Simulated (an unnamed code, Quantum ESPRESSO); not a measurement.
# Band line-up of the GaP/ZnS(110) superlattice, 5 + 5 layers, a = 5.37 Å, part 5 of 7

Wanted: the band alignment of the GaP/ZnS(110) superlattice, 5 + 5 layers, a = 5.37 Å.

Quantum ESPRESSO 7.5; plane-wave DFT, LDA, GBRV ultrasoft pseudopotentials; cross-check by the unnamed code with PAW datasets.

So far. Step 6 (Planar and running averages of bulk GaP): In a crystal the running mean should be flat; that of average.x keeps a ripple of 0.26 eV. The line-up therefore uses an exact Fourier window on the same potential. Step 10 (Planar and running averages of bulk ZnS): In a crystal the running mean should be flat; that of average.x keeps a ripple of 0.25 eV. The line-up therefore uses an exact Fourier window on the same potential.

## 11. Ground state of the superlattice

The superlattice gives the step of the mean potential between the two crystals; (110) layers are neutral, so no field builds up.

System of this step: GaP/ZnS(110) superlattice, 5 + 5 layers, a = 5.37 Å. The cell holds 20 atoms: 5 Ga, 5 P, 5 Zn and 5 S. Cell: a = 5.370 Å, b = 3.797 Å, c = 18.986 Å, α = 90.0°, β = 90.0°, γ = 90.0°. Regions: GaP, 10 atoms (5 Ga and 5 P); ZnS, 10 atoms (5 Zn and 5 S). The structure's axis is c.

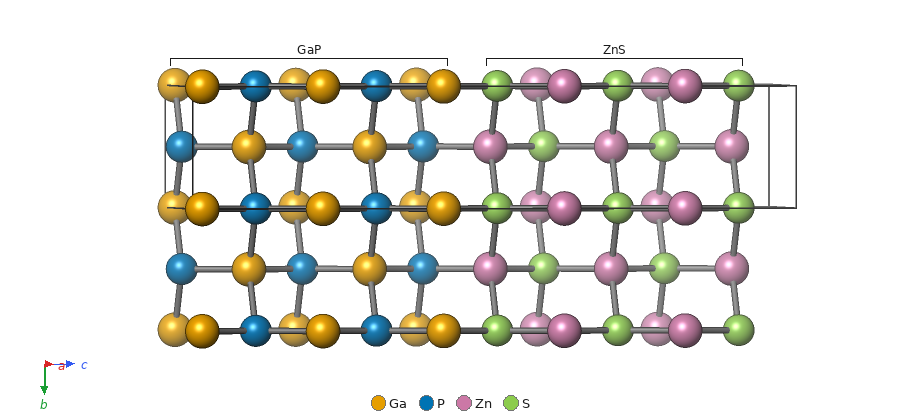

The cell of this step (gallium orange, phosphorus blue, zinc pink, sulfur green). 1×2×1 cells are drawn. Some periodic images of atoms are drawn too.

ab.in

```
&control
  prefix = 'ab'
  outdir = './out'
  pseudo_dir = './pseudo'
  calculation = 'scf'
  tprnfor = .true.
/
&system
  ibrav = 0
  nat = 20
  ntyp = 4
  ecutwfc = 40
  ecutrho = 200
  occupations = 'smearing'
  smearing = 'fd'
  degauss = 0.002
/
&electrons
  conv_thr = 1e-07
  mixing_beta = 0.5
  electron_maxstep = 120
/
ATOMIC_SPECIES
  Ga  69.7230  ga_lda_v1.4.uspp.F.UPF
  P   30.9738  p_lda_v1.5.uspp.F.UPF
  Zn  65.3800  zn_lda_v1.uspp.F.UPF
  S   32.0600  s_lda_v1.4.uspp.F.UPF
CELL_PARAMETERS angstrom
  5.37000000000000 0.00000000000000 0.00000000000000
  0.00000000000000 3.79716341500000 0.00000000000000
  0.00000000000000 0.00000000000000 18.98581707490000
ATOMIC_POSITIONS crystal
  Ga  0.000000000000 0.000000000000 0.000000000000
  P   0.250000000000 0.500000000000 0.000000000000
  Ga  0.500000000000 0.500000000000 0.100000000000
  P   0.750000000000 0.000000000000 0.100000000000
  Ga  0.000000000000 0.000000000000 0.200000000000
  P   0.250000000000 0.500000000000 0.200000000000
  Ga  0.500000000000 0.500000000000 0.300000000000
  P   0.750000000000 0.000000000000 0.300000000000
  Ga  0.000000000000 0.000000000000 0.400000000000
  P   0.250000000000 0.500000000000 0.400000000000
  Zn  0.500000000000 0.500000000000 0.500000000000
  S   0.750000000000 0.000000000000 0.500000000000
  Zn  0.000000000000 0.000000000000 0.600000000000
  S   0.250000000000 0.500000000000 0.600000000000
  Zn  0.500000000000 0.500000000000 0.700000000000
  S   0.750000000000 0.000000000000 0.700000000000
  Zn  0.000000000000 0.000000000000 0.800000000000
  S   0.250000000000 0.500000000000 0.800000000000
  Zn  0.500000000000 0.500000000000 0.900000000000
  S   0.750000000000 0.000000000000 0.900000000000
K_POINTS automatic
  6 8 1 0 0 0
```

The run is started by

```sh
OMP_NUM_THREADS=1 mpirun -n 4 pw.x -nk 2 -in ab.in > ab.out
```

Log:

```text
[banner, memory and clock lines left out]
Program PWSCF v.7.5 starts

          URL

     Message from routine setup:
     using ibrav=0 with symmetry is DISCOURAGED, use correct ibrav instead

     bravais-lattice index     =            0
     lattice parameter (alat)  =      10.1478  a.u.
     unit-cell volume          =    2612.5191 (a.u.)^3
     number of atoms/cell      =           20
     number of atomic types    =            4
     number of electrons       =       250.00
     number of Kohn-Sham states=          150
     kinetic-energy cutoff     =      40.0000  Ry
     charge density cutoff     =     200.0000  Ry
     scf convergence threshold =      1.0E-07
     mixing beta               =       0.5000
     number of iterations used =            8  plain     mixing
     Exchange-correlation=  SLA  PZ   NOGX NOGC
                           (   1   1   0   0   0   0   0)

     celldm(1)=  10.147829  celldm(2)=   0.000000  celldm(3)=   0.000000
     celldm(4)=   0.000000  celldm(5)=   0.000000  celldm(6)=   0.000000

     crystal axes: (cart. coord. in units of alat)
               a(1) = (   1.000000   0.000000   0.000000 )
               a(2) = (   0.000000   0.707107   0.000000 )
               a(3) = (   0.000000   0.000000   3.535534 )

     reciprocal axes: (cart. coord. in units 2 pi/alat)
               b(1) = (  1.000000  0.000000  0.000000 )
               b(2) = (  0.000000  1.414214  0.000000 )
               b(3) = (  0.000000  0.000000  0.282843 )

     PseudoPot. # 1 for Ga read from file:
     ./pseudo/ga_lda_v1.4.uspp.F.UPF
     Pseudo is Ultrasoft + core correction, Zval = 19.0
     Generated by new atomic code, or converted to UPF format
     Using radial grid of  871 points,  6 beta functions with:
                l(1) =   0
                l(2) =   0
                l(3) =   1
                l(4) =   1
                l(5) =   2
                l(6) =   2
     Q(r) pseudized with  8 coefficients,  rinner =    1.250   1.250   1.250
                                                       1.250   1.250

     PseudoPot. # 2 for P  read from file:
     ./pseudo/p_lda_v1.5.uspp.F.UPF
     Pseudo is Ultrasoft + core correction, Zval =  5.0
     Generated by new atomic code, or converted to UPF format
     Using radial grid of  903 points,  6 beta functions with:
                l(1) =   0
                l(2) =   0
                l(3) =   1
                l(4) =   1
                l(5) =   2
                l(6) =   2
     Q(r) pseudized with  8 coefficients,  rinner =    1.300   1.300   1.300
                                                       1.300   1.300

     PseudoPot. # 3 for Zn read from file:
     ./pseudo/zn_lda_v1.uspp.F.UPF
     Pseudo is Ultrasoft, Zval = 20.0
     Generated by new atomic code, or converted to UPF format
     Using radial grid of  943 points,  6 beta functions with:
                l(1) =   0
                l(2) =   0
                l(3) =   1
                l(4) =   1
                l(5) =   2
                l(6) =   2
     Q(r) pseudized with  8 coefficients,  rinner =    1.100   1.100   1.100
                                                       1.100   1.100

     PseudoPot. # 4 for S  read from file:
     ./pseudo/s_lda_v1.4.uspp.F.UPF
     Pseudo is Ultrasoft + core correction, Zval =  6.0
     Generated by new atomic code, or converted to UPF format
     Using radial grid of  907 points,  6 beta functions with:
                l(1) =   0
                l(2) =   0
                l(3) =   1
                l(4) =   1
                l(5) =   2
                l(6) =   2
     Q(r) pseudized with  8 coefficients,  rinner =    1.300   1.300   1.300
                                                       1.300   1.300

     atomic species   valence    mass     pseudopotential
     Ga               19.00    69.72300     Ga( 1.00)
     P                 5.00    30.97380     P ( 1.00)
     Zn               20.00    65.38000     Zn( 1.00)
     S                 6.00    32.06000     S ( 1.00)

      2 Sym. Ops. (no inversion) found

   Cartesian axes

     site n.     atom                  positions (alat units)
         1        Ga     tau(   1) = (   0.0000000   0.0000000   0.0000000  )
         2        P      tau(   2) = (   0.2500000   0.3535534   0.0000000  )
         3        Ga     tau(   3) = (   0.5000000   0.3535534   0.3535534  )
         4        P      tau(   4) = (   0.7500000   0.0000000   0.3535534  )
         5        Ga     tau(   5) = (   0.0000000   0.0000000   0.7071068  )
         6        P      tau(   6) = (   0.2500000   0.3535534   0.7071068  )
         7        Ga     tau(   7) = (   0.5000000   0.3535534   1.0606602  )
         8        P      tau(   8) = (   0.7500000   0.0000000   1.0606602  )
         9        Ga     tau(   9) = (   0.0000000   0.0000000   1.4142136  )
        10        P      tau(  10) = (   0.2500000   0.3535534   1.4142136  )
        11        Zn     tau(  11) = (   0.5000000   0.3535534   1.7677670  )
        12        S      tau(  12) = (   0.7500000   0.0000000   1.7677670  )
        13        Zn     tau(  13) = (   0.0000000   0.0000000   2.1213203  )
        14        S      tau(  14) = (   0.2500000   0.3535534   2.1213203  )
        15        Zn     tau(  15) = (   0.5000000   0.3535534   2.4748737  )
        16        S      tau(  16) = (   0.7500000   0.0000000   2.4748737  )
        17        Zn     tau(  17) = (   0.0000000   0.0000000   2.8284271  )
        18        S      tau(  18) = (   0.2500000   0.3535534   2.8284271  )
        19        Zn     tau(  19) = (   0.5000000   0.3535534   3.1819805  )
        20        S      tau(  20) = (   0.7500000   0.0000000   3.1819805  )

     number of k points=    20  Fermi-Dirac smearing, width (Ry)=  0.0020
                       cart. coord. in units 2pi/alat
        k(    1) = (   0.0000000   0.0000000   0.0000000), wk =   0.0416667
        k(    2) = (   0.0000000   0.1767767   0.0000000), wk =   0.0833333
        k(    3) = (   0.0000000   0.3535534   0.0000000), wk =   0.0833333
        k(    4) = (   0.0000000   0.5303301   0.0000000), wk =   0.0833333
        k(    5) = (   0.0000000  -0.7071068   0.0000000), wk =   0.0416667
        k(    6) = (   0.1666667   0.0000000   0.0000000), wk =   0.0833333
        k(    7) = (   0.1666667   0.1767767   0.0000000), wk =   0.1666667
        k(    8) = (   0.1666667   0.3535534   0.0000000), wk =   0.1666667
        k(    9) = (   0.1666667   0.5303301   0.0000000), wk =   0.1666667
        k(   10) = (   0.1666667  -0.7071068   0.0000000), wk =   0.0833333
[...]
-85.8253 -85.8252 -85.8232 -85.8230 -71.9315 -71.9308 -71.9276 -71.9269
   -71.9262 -71.9255 -71.8794 -71.8767 -71.8757 -71.8454 -71.8443 -71.8409
   -71.8398 -71.8295 -71.8284  -7.0542  -7.0535  -6.9607  -6.9588  -6.8934
    -6.8908  -6.8777  -6.8430  -6.8239  -6.8224  -6.8204  -6.8098  -6.8082
    -6.7837  -6.7651  -6.7618  -6.7405  -6.7359  -6.7306  -6.7129  -6.6919
    -6.6620  -6.6508  -6.6504  -6.6451  -5.6973  -5.6019  -5.5764  -5.4284
    -5.3841  -3.5343  -3.5143  -3.1034  -2.9608  -2.7150   0.3950   0.4017
     0.4768   0.4856   0.4920   0.4973   0.5073   0.5187   0.5346   0.5670
     0.5674   0.5836   0.6399   0.6804   0.7866   0.8401   0.8748   0.8760
     0.8958   0.8979   0.9029   0.9218   0.9364   0.9483   0.9594   1.5021
     1.5036   1.6792   1.8259   2.9559   3.0622   3.1892   3.2026   3.7524
     3.7805   4.8657   4.8881   5.0916   5.1369   5.2179   5.3118   5.4682
     5.5090   5.6469   5.6877   5.8015   5.9218   5.9699   6.0982   6.2591
     6.4152   6.5871   6.6820   6.7488   6.7719  10.3186  10.4220  10.5707
    10.6903  10.7665  10.9042  11.2982  11.4943  11.5487  11.6196  11.7852
    11.8351  12.1512  12.4053  12.4524  12.4923  12.6314  12.6330  12.9329
    13.0676  13.2707  13.2826  13.4147  13.4923  13.5344

          k =-0.5000 0.3536 0.0000 ( 11174 PWs)   bands (ev):

  -117.2956-117.2949-117.2443-117.2099-117.2087 -86.0086 -86.0078 -85.9792
   -85.9785 -85.9733 -85.9725 -85.8844 -85.8830 -85.8795 -85.8256 -85.8255
   -85.8253 -85.8252 -85.8233 -85.8230 -71.9314 -71.9307 -71.9276 -71.9269
   -71.9262 -71.9255 -71.8794 -71.8767 -71.8757 -71.8454 -71.8443 -71.8409
   -71.8398 -71.8295 -71.8284  -7.0403  -7.0396  -6.9582  -6.9567  -6.9140
    -6.9128  -6.8853  -6.8395  -6.8218  -6.8166  -6.8159  -6.8142  -6.8085
    -6.7723  -6.7581  -6.7522  -6.7403  -6.7387  -6.7322  -6.7090  -6.6960
    -6.6594  -6.6552  -6.6503  -6.6478  -5.5665  -5.4754  -5.4451  -5.3072
    -5.2612  -3.1969  -3.1838  -2.7726  -2.6395  -2.3891   0.4703   0.4823
     0.4851   0.5015   0.5074   0.5246   0.5326   0.5591   0.5616   0.6000
     0.6113   0.6457   0.6972   0.7127   0.7944   0.8517   0.8587   0.8911
     0.8917   0.9080   0.9135   0.9236   0.9377   0.9706   0.9771   1.5997
     1.6551   1.8185   2.0278   2.4917   2.5588   2.6969   2.7894   2.8727
     2.8936   4.1983   4.2162   4.2393   4.3312   4.3953   4.4645   4.6086
     4.6990   5.5044   5.5968   5.7003   5.7262   5.8058   5.8336   6.1133
     6.3552   6.4016   6.5135   6.7193   6.7683  10.3790  10.8562  10.9045
    11.1551  11.1763  11.2440  11.5277  11.5384  11.5779  11.6407  12.4016
    12.5185  12.5624  12.6283  12.8568  12.9176  13.0862  13.1985  13.2830
    13.4678  13.5701  13.6758  13.7761  13.8054  14.0108

          k =-0.5000 0.5303 0.0000 ( 11184 PWs)   bands (ev):

  -117.2956-117.2949-117.2443-117.2099-117.2087 -86.0086 -86.0078 -85.9792
   -85.9785 -85.9733 -85.9726 -85.8844 -85.8830 -85.8796 -85.8256 -85.8255
   -85.8254 -85.8252 -85.8233 -85.8230 -71.9314 -71.9307 -71.9276 -71.9269
   -71.9262 -71.9255 -71.8794 -71.8767 -71.8757 -71.8454 -71.8443 -71.8409
   -71.8398 -71.8295 -71.8284  -7.0265  -7.0256  -6.9598  -6.9590  -6.9309
    -6.9302  -6.8980  -6.8391  -6.8234  -6.8219  -6.8198  -6.8063  -6.7987
    -6.7615  -6.7552  -6.7460  -6.7456  -6.7399  -6.7223  -6.7028  -6.6954
    -6.6676  -6.6551  -6.6471  -6.6440  -5.4254  -5.3390  -5.3045  -5.1780
    -5.1304  -2.7599  -2.7544  -2.3411  -2.2203  -1.9617   0.4780   0.4952
     0.5106   0.5179   0.5286   0.5316   0.5414   0.5902   0.6945   0.6998
     0.7297   0.7319   0.7898   0.8026   0.8113   0.8392   0.8856   0.8968
     0.9044   0.9160   0.9212   0.9438   0.9645   1.0176   1.0818   1.4460
     1.4876   1.5006   1.5298   1.5987   2.0262   2.0921   2.1142   2.1797
     2.2539   3.6178   3.6750   3.8210   3.8721   4.2867   4.5533   4.7431
     4.8364   4.9846   5.0496   5.1484   5.3010   5.8428   5.8775   5.9234
     6.0574   6.3610   6.4605   6.5279   6.7634   9.8064  10.2768  10.7715
    11.0772  11.1711  11.2256  11.6923  11.7967  11.8660  11.9245  12.5865
    12.5924  12.6620  12.7861  12.8246  12.8863  13.0228  13.0992  13.1417
    13.2497  13.4325  13.4697  13.6317  13.6362  13.8199

          k =-0.5000-0.7071 0.0000 ( 11168 PWs)   bands (ev):

  -117.2956-117.2949-117.2443-117.2099-117.2087 -86.0085 -86.0078 -85.9792
   -85.9785 -85.9733 -85.9725 -85.8844 -85.8830 -85.8795 -85.8256 -85.8254
   -85.8254 -85.8252 -85.8233 -85.8230 -71.9314 -71.9307 -71.9276 -71.9269
   -71.9262 -71.9255 -71.8794 -71.8767 -71.8757 -71.8454 -71.8443 -71.8409
   -71.8398 -71.8295 -71.8284  -7.0206  -7.0196  -6.9628  -6.9620  -6.9367
    -6.9353  -6.9039  -6.8392  -6.8248  -6.8238  -6.8227  -6.8028  -6.7939
    -6.7569  -6.7527  -6.7506  -6.7453  -6.7378  -6.7184  -6.6993  -6.6939
    -6.6708  -6.6570  -6.6433  -6.6418  -5.3635  -5.2791  -5.2431  -5.1219
    -5.0736  -2.5266  -2.5215  -2.1073  -1.9935  -1.7285   0.4745   0.5045
     0.5082   0.5146   0.5361   0.5370   0.5405   0.6083   0.7302   0.7778
     0.7792   0.7857   0.8246   0.8273   0.8441   0.8554   0.8655   0.8959
     0.9123   0.9222   0.9378   0.9821   1.0390   1.0410   1.1296   1.1692
     1.1793   1.2116   1.2749   1.3457   1.5180   1.6456   1.8278   1.9559
     2.1559   3.6153   3.7357   3.9027   4.0118   4.2679   4.6159   4.6313
     4.7102   4.7617   4.7628   5.0166   5.3790   5.6494   5.6987   5.7647
     6.0385   6.1629   6.4329   6.6341   6.8053   9.4631   9.9728  10.8012
    11.0511  11.2711  11.3467  12.0229  12.1253  12.1421  12.1880  12.2368
    12.2662  12.3795  12.4512  12.7313  12.7386  12.8514  12.8672  13.0469
    13.1500  13.1842  13.3584  13.7276  13.9097  13.9370

     the Fermi energy is     8.5182 ev

!    total energy              =   -4580.19336309 Ry
     estimated scf accuracy    <       0.00000007 Ry
     smearing contrib. (-TS)   =      -0.00000000 Ry
     internal energy E=F+TS    =   -4580.19336309 Ry

     The total energy is F=E-TS. E is the sum of the following terms:
     one-electron contribution =   -4248.20319942 Ry
     hartree contribution      =    2199.97235392 Ry
     xc contribution           =    -518.62277355 Ry
     ewald contribution        =   -2013.33974404 Ry

     convergence has been achieved in  34 iterations

     Forces acting on atoms (cartesian axes, Ry/au):

     atom    1 type  1   force =     0.01080405    0.00000000    0.00924873
     atom    2 type  2   force =    -0.00118164    0.00000000   -0.01822841
     atom    3 type  1   force =    -0.00544030    0.00000000    0.00062670
     atom    4 type  2   force =    -0.00725433    0.00000000   -0.00499189
     atom    5 type  1   force =     0.00607962    0.00000000   -0.00012234
     atom    6 type  2   force =     0.00053902    0.00000000   -0.00000376
     atom    7 type  1   force =    -0.00553973    0.00000000   -0.00106226
     atom    8 type  2   force =    -0.00725242    0.00000000    0.00499018
     atom    9 type  1   force =     0.01082433    0.00000000   -0.00933138
     atom   10 type  2   force =    -0.00118284    0.00000000    0.01822427
     atom   11 type  3   force =    -0.01047813    0.00000000   -0.00812563
     atom   12 type  4   force =     0.00494563    0.00000000    0.01176693
     atom   13 type  3   force =     0.00405786    0.00000000    0.00111712
     atom   14 type  4   force =     0.00284765    0.00000000    0.00478068
     atom   15 type  3   force =    -0.00297350    0.00000000   -0.00005958
     atom   16 type  4   force =    -0.00017254    0.00000000   -0.00000948
     atom   17 type  3   force =     0.00405176    0.00000000   -0.00083710
     atom   18 type  4   force =     0.00285042    0.00000000   -0.00481059
     atom   19 type  3   force =    -0.01046638    0.00000000    0.00862650
     atom   20 type  4   force =     0.00494147    0.00000000   -0.01179869

     Total force =     0.046044     Total SCF correction =     0.001627

     XML data file, charge density, pseudopotentials, collected wavefunctions

```

This step gave:

| Property | Result |
| --- | --- |
| free energy | -62316.7053 eV |
| Fermi energy | 8.518 eV |

Routines nest. By routine:

```csv
routine,calls
PWSCF,1
electrons,1
c_bands,34
cegterg,365
h_psi,2843
fftw,490872
vloc_psi,2843
calbec,3223
h_psi:calbec,2843
add_vuspsi,2843
s_psi,2843
sum_band,34
cdiaghg,2833
newd,35
```

The run needed 34 iterations to bring the estimated error under 1e-07 Ry; the largest force on any atom, held or free, is 0.47 eV/Å.

## 12. Potential by pp.x of the superlattice

ab.pot.in

```
&inputpp
  prefix = 'ab'
  outdir = './out'
  filplot = 'ab.pot.dat'
  plot_num = 11
/
```

The run is started by

```sh
OMP_NUM_THREADS=1 mpirun -n 4 pp.x -in ab.pot.in > ab.pot.out
```

Log:

```text
[banner, memory and clock lines left out]
Program POST-PROC v.7.5 starts

          URL

     ./out/ab.save/

     IMPORTANT: XC functional enforced from input :
     Exchange-correlation= PZ
                           (   1   1   0   0   0   0   0)
     Any further DFT definition will be discarded
     Please, verify this is what you really want

     Calling punch_plot, plot_num =  11
     Writing data to file  ab.pot.dat
     Message from routine chdens:
     namelist plot not found or invalid, exiting
```

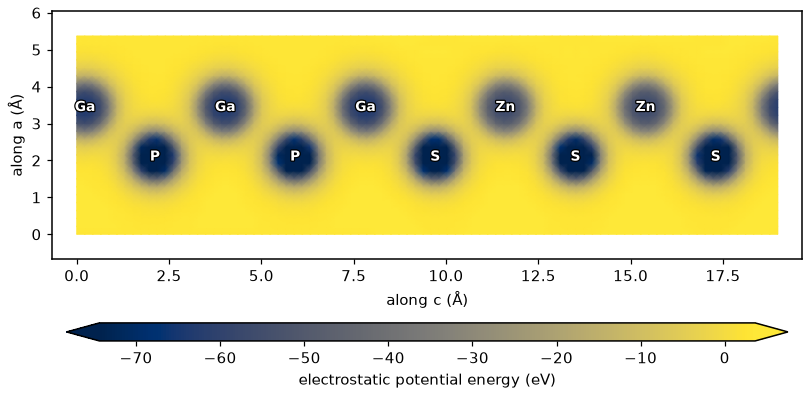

Electrostatic potential energy in the ca plane at fractional y = 0.000, with atoms of Ga and P and S and Zn within 0.2 Å of it. With pseudopotentials it is smooth inside the atoms' cores, unlike the true potential. The map starts off the cell's origin, so that atoms lie inside it.

## 13. Planar and running averages of the superlattice

ab.avg.in

```
1
ab.pot.dat
1.0
200
3
7.1755989047
```

The run is started by

```sh
OMP_NUM_THREADS=1 average.x < ab.avg.in > ab.avg.out
```

Log:

```text
[banner, memory and clock lines left out]
Program AVERAGE v.7.5 starts

          URL

     Reading header from file  ab.pot.dat
     Reading data from file  ab.pot.dat
     Output written to file avg.dat

[...]
```

Numbers from this step:

| Quantity | Value |
| --- | --- |
| average.x's running mean in the GaP layers, on the run's own zero | 2.953 eV |
| slope of the running mean in the GaP layers | 5.79e-4 eV/Å |
| mean potential by an exact Fourier window in the GaP layers, on the run's own zero | 2.954 eV |
| average.x's running mean in the ZnS layers, on the run's own zero | 3.743 eV |
| slope of the running mean in the ZnS layers | -3.09e-4 eV/Å |
| mean potential by an exact Fourier window in the ZnS layers, on the run's own zero | 3.743 eV |

The potential energy, running mean oscillates, so the rows of the table below give means over windows of 1.9 Å about each position, cut where the curve ends. Its maxima inside the range that stand out by 2 % of the span (Å: eV): 1.9: -5.43, 3.8: -5.44, 5.7: -5.43, 7.8: -5.21, 9.7: -4.83, 11.4: -4.66, 13.3: -4.64, 15.2: -4.66, 16.9: -4.83. Its minima: 1.0: -5.66, 2.8: -5.69, 4.7: -5.69, 6.6: -5.66, 8.4: -5.30, 10.3: -4.93, 12.3: -4.90, 14.2: -4.90, 16.2: -4.93, 18.2: -5.30.

Electrostatic potential energy of an electron; zero at the Fermi level; window 3.7972 Å. The potential energy, running mean by z; means over each step:

```csv
z (Å),"potential energy, running mean (eV)"
0.95,-5.50
2.85,-5.57
4.75,-5.56
6.65,-5.50
8.55,-5.16
10.45,-4.83
12.35,-4.77
14.25,-4.78
16.15,-4.84
18.05,-5.17
```

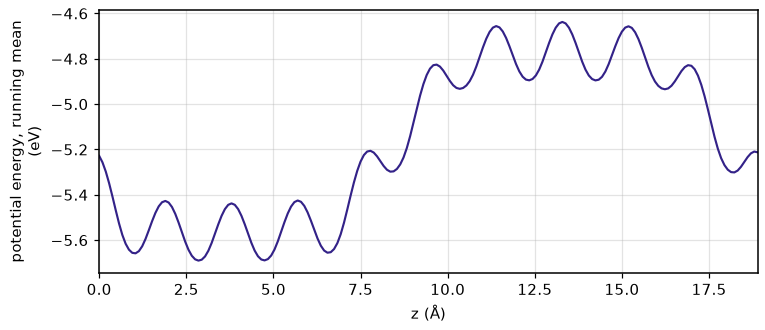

Potential energy, running mean against z.

[end of part 5 of 7]

[Logs are printed without paths, hosts, clocks, repeated set-up lines and the standing remarks that a program may print on its own settings, such as how far it seeks lower states.]

[Hosts, paths, dates, database ids (printed as entryN), source tags and the programs' standing remarks are cut or masked in the printed files.]

[Maps of the electrostatic potential energy from the unnamed code leave out the sawtooth potential of an applied field or a dipole correction, so their vacuum need not be flat; planar profiles and work functions include it.]
